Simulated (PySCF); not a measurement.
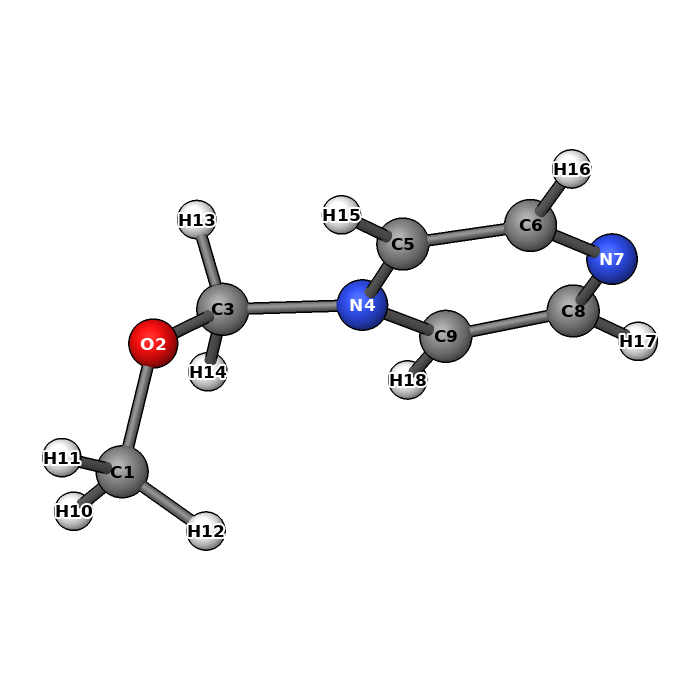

The questions are on isotropic NMR shieldings of the N atoms. The species has charge +1 and is a spin singlet. Geometry: a frame of a GFN2-xTB molecular-dynamics simulation, not a minimum. Level of theory: GIAO PBE0/pcSseg-1 NMR shielding, non-relativistic, gas phase (PySCF 2.14.0).

Give the isotropic NMR shieldings of the N atoms atom by atom.

```tsv
atom	σ (ppm)
N4	2.0
N7	−187.0
```

Time and hardware: the PBE0/pcSseg-1 NMR shielding run behind this (18 atoms in its input) took 24 s of wall time on one thread (processor not recorded).
